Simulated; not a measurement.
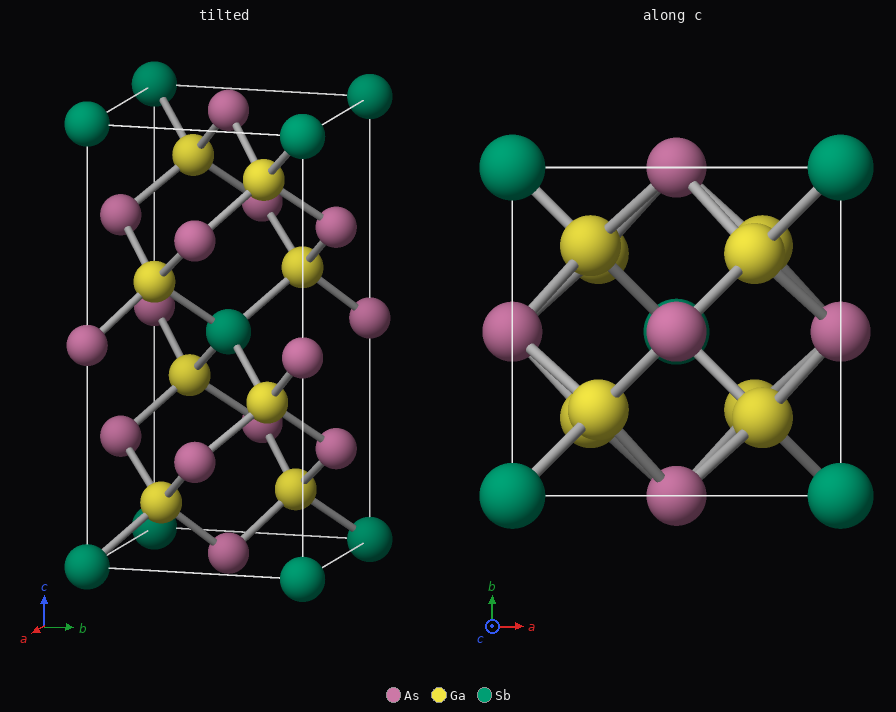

Crystal structure, ball-and-stick style, seen slightly off an axis and along the c axis. The outline marks the conventional unit cell.

Ga₄SbAs₃, space group I-42m (No. 121), a = 5.787 Å, b = 5.787 Å, c = 11.557 Å, α = 90.00°, β = 90.00°, γ = 90.00°. The structure comes from a structure type filled with these elements by a generator (whether the compound takes this form wasn't checked). Earlier steps of the study, as a rule a relaxation of our own, may have changed the cell and positions, so they can lie some per cent off the listed ones. It went into a calculation with the program.

This one geometry was computed with an electronic-structure code (DFT, plane waves, PAW) at five levels of theory: PBE with spin-orbit coupling, HSE06, PBE0, r2SCAN and PBE. It was relaxed beforehand with r2SCAN.

### Which level gives the highest pressure at this volume, and what does that say about its equilibrium volume?

Highest: PBE with spin-orbit coupling (2.5 GPa) and PBE (2.5 GPa), which points to the largest equilibrium volume. Lowest, with the smallest volume: HSE06 (0.4 GPa), PBE0 (0.2 GPa) and r2SCAN (0.0 GPa). Levels within 0.5 GPa of each other can't be told apart.

### How does the band gap change with the level of theory?

PBE with spin-orbit coupling: a gap of 0.06 eV, direct; PBE: a gap of 0.20 eV, direct; r2SCAN: a gap of 0.64 eV, direct; HSE06: a gap of 1.01 eV, direct; PBE0: a gap of 1.57 eV, direct.

### Collect the results in a table.

| level | cutoff (eV) | k-mesh of the run's cell | gap (eV) | pressure (GPa) |
| --- | --- | --- | --- | --- |
| PBE with spin-orbit coupling | 420 | 6×6×6 | 0.06 | 2.5 |
| HSE06 | 420 | 4×4×4 | 1.01 | 0.4 |
| PBE0 | 420 | 4×4×4 | 1.57 | 0.2 |
| r2SCAN | 500 | 6×6×6 | 0.64 | 0.0 |
| PBE | 420 | 6×6×6 | 0.20 | 2.5 |

Gaps are taken on the k-mesh, the band path or extra points of each run.

Timing: 5 timed runs behind this (inputs of 8 atoms) took 26 s to 5.2 min of wall time each (median 2 min), on 4 threads of Arm Neoverse V1. Of these: PBE band structure, 26 s; r2SCAN single point, 26 s; HSE06 single point, 5.1 min; PBE0 single point, 5.2 min. Launch command: `dft run input.yaml --threads 4 --pin off --max-ram 6451MiB --backend cpu --events-out ev --progress --plain --runs-dir out`. The times give a sense of scale, and aren't a controlled comparison. The hosts were shared with other jobs. The program was a development build.
